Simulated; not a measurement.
**Redistribution: C5H9Br + CHF3 → C5H10 + CBrF3**

Species: C5H9Br `BrC1CCCC1`, singlet; CHF3 (trifluoromethane) `FC(F)F`, singlet; C5H10 (cyclopentane) `C1CCCC1`, singlet; CBrF3 `FC(F)(F)Br`, singlet. The partners trade Br for H; both sit on C, so the bond types are kept.

Shapes, held fixed at every level: PBE0-D4/def2-TZVP. Flexible molecules stand in one conformer, not always the lowest. Programs: an electronic-structure code. Electronic energies: no zero-point or thermal term.

```
               level                    kind  ΔE (kJ/mol)  less CCSD(T)/def2-TZVPP
         HF/def2-SVP            Hartree–Fock        +51.5                     +6.2
r2SCAN-D4/def2-TZVPP                meta-GGA        +29.5                    -15.8
  wB97M-V/def2-TZVPP  range-separated hybrid        +34.3                    -11.0
  wB97X-V/def2-TZVPP  range-separated hybrid        +35.7                     -9.6
      MP2/def2-TZVPP     perturbation theory        +49.5                     +4.2
    CCSD(T)/def2-SVP   coupled cluster or CI        +38.3                     -7.0
       CCSD/def2-SVP   coupled cluster or CI        +39.9                     -5.4
  CCSD(T)/def2-TZVPP   coupled cluster or CI        +45.3                      0.0
```

The highest level, CCSD(T)/def2-TZVPP, gives ΔE = +45.3 kJ/mol; the levels span +29.5 to +51.5. The column of differences is taken from that level and isn't an error. No measured value is set beside it here. Relativity is left out for Br. Outer-core shells of Br are correlated in most correlated rows, in sets that cover them unevenly.

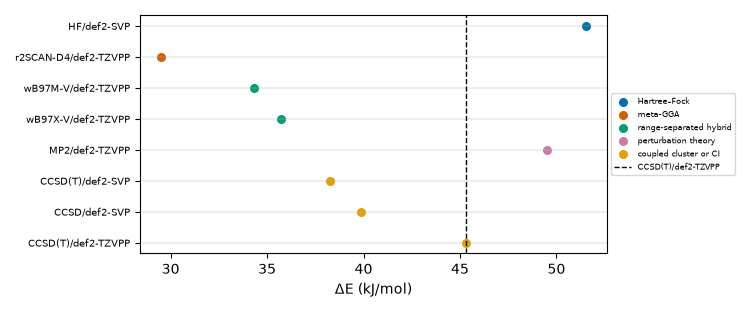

The values of the table, level by level.

Cost: 23 timed runs behind this (inputs of 5 to 15 atoms) needed 0.5 s to 12 min of wall time each (median 5.5 s), on 2 to 4 threads of various AMD EPYC and Arm Neoverse processors, plus one NVIDIA H100 GPU for 6 of the runs. The hosts and some GPUs were shared, and the program was a development build.
